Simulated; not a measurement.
A series of calculations on BH$_{2}$OF$_{3}$

### Relaxation

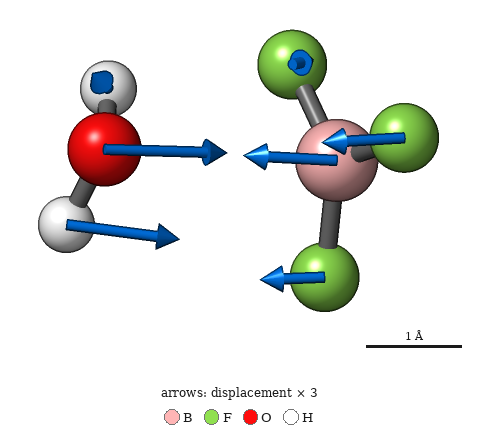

This is a relaxation of BH2OF3. The starting structure is drawn; blue arrows show the displacements, 3 times their true length. The two geometries are superimposed by the best rigid fit.

Style: ball-and-stick. Shown face on.

The run was meant to prepare an end point of a later path (reaction) calculation, from a guessed geometry; whether the relaxed structure still is that end point isn't judged here.

Theory: RKS B3LYP/def2-SVP. Set-up: no spin polarisation; force threshold 0.03 eV/Å; at most 50 steps.

### What happened in the run?

The O atom moves most after the best rigid fit: 0.46 Å. Largest moves by element: O 0.46 Å, H 0.40 Å, B 0.34 Å, F 0.30 Å. Among the contacts that change: B–O 2.600 → 1.805 Å, B–F 1.318 → 1.353 Å, B–F 1.312 → 1.338 Å, H–O 0.986 → 0.971 Å. Bond angles that change, for instance: F–B–F 120.5° → 117.1°, F–B–F 120.0° → 117.1°, F–B–F 119.1° → 116.3°. After 7 geometry steps the energy has fallen by 0.260 eV. The largest force component goes from 0.64 to 0.0041 eV/Å. Cost: 11 s on 2 threads of Arm Neoverse V2, with other jobs on the host, peak memory 0.15 GiB.

### Relaxation

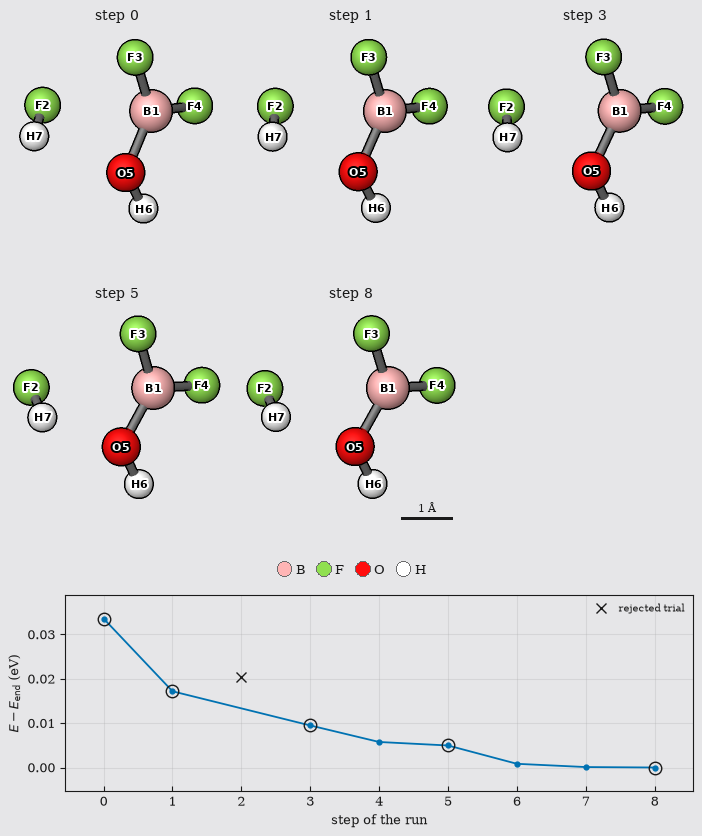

Frames of a relaxation of BH₂OF₃, marked on the history of the run. The picture is a ball-and-stick view, seen at a tilt.

The run was meant to prepare an end point of a later path (reaction) calculation, from a guessed geometry; whether the relaxed structure still is that end point isn't judged here.

These are results of RKS B3LYP/def2-SVP, not measurements.

Input
```yaml
crystal:
  periodic: [false, false, false]
  atoms:
    - { symbol: B, position_ang: [0.040834, -0.457012, -0.419635] }
    - { symbol: F, position_ang: [-0.126626, 0.04959, 2.044329] }
    - { symbol: F, position_ang: [1.142244, 0.255194, -0.533029] }
    - { symbol: F, position_ang: [-1.113771, 0.043017, -0.833205] }
    - { symbol: O, position_ang: [0.137265, -1.758594, 0.033792] }
    - { symbol: H, position_ang: [-0.72038, -2.204153, 0.013763] }
    - { symbol: H, position_ang: [0.282235, -0.781644, 2.008584] }
basis:
  gaussian: { orbitals: def2-SVP }
hamiltonian:
  xc: b3lyp
relax:
  f_tol: 0.03
  max_steps: 50
output:
  orbitals: {}
```

Launched with:
```bash
dft run input.yaml --threads 2 --pin off --max-ram 3072MiB --backend cpu --events-out ev --progress --plain --runs-dir out
```

### What happens along the run?

After 7 accepted moves (8 points after the start) the energy has fallen by 0.034 eV. Largest force component: 0.84 eV/Å at the start, 0.026 eV/Å at the end. The line search rejected the trial step at point 2 of the run, counted from 0. The largest move after the best rigid fit is that of F2, 0.26 Å. By element the largest moves are F 0.26 Å, H 0.17 Å, O 0.16 Å, B 0.06 Å. Near-neighbour distances that change, for instance: B1–O5 1.382 → 1.362 Å, F2–H7 0.927 → 0.934 Å. From step 0 to 1: H7 moves most (0.09 Å), energy −0.016 eV. From step 1 to 3: F2 moves most (0.06 Å), energy −0.008 eV. From step 3 to 5: F2 moves most (0.15 Å), energy −0.005 eV. From step 5 to 8: F4 moves most (0.03 Å), energy −0.005 eV.

```
step  E − E(0), eV  largest force component, eV/Å      note
   0        0.0000                         0.8386          
   1       -0.0164                         0.3699          
   2       -0.0132                         1.0266  rejected
   3       -0.0241                         0.2268          
   4       -0.0278                         0.4501          
   5       -0.0286                         0.3352          
   6       -0.0327                         0.0702          
   7       -0.0335                         0.0444          
   8       -0.0336                         0.0256
```

Limits of the set-up: the start holds two separate molecules, 2.2 Å apart at their closest, whose relative position is a soft coordinate and is computed without a dispersion correction.

### Path

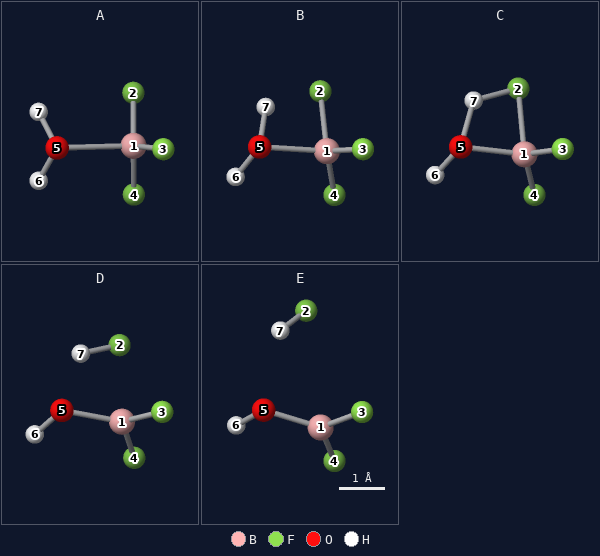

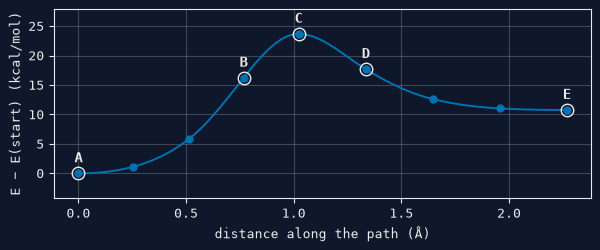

A search for the minimum-energy path of BH2OF3 by the nudged elastic band. Images are numbered from 0 (start) to 8 (end). Frames A to E are images 0, 3, 4, 5, 8. The picture is a ball-and-stick view, seen face on.

These are results of RKS B3LYP/def2-SVP, not measurements. Run with 7 movable images; climbing image; force threshold 0.05 eV/Å; iteration limit 60; starting path through a guess of the saddle point.

Question: Read off the barrier and say what moves.

Answer: Breaking: B1–F2 (1.35 → 1.65 at the top → 2.78 Å), O5–H7 (0.97 → 1.28 at the top → 1.89 Å). Forming: F2–H7 (2.33 → 1.13 at the top → 0.93 Å). Forward barrier 23.7 kcal/mol, backward barrier 12.9 kcal/mol, with image 4 at the top; the reaction energy is +10.8 kcal/mol. The band converged in 15 iterations. The largest component of the band force went from 6.5 to 0.035 eV/Å. The climbing image converged on the top of the path. Its vibrational analysis gives one imaginary mode (996i cm⁻¹), as a transition state must have.

Cost: 2.1 min on 2 threads of Arm Neoverse V2 (shared host), peak memory 0.15 GiB.
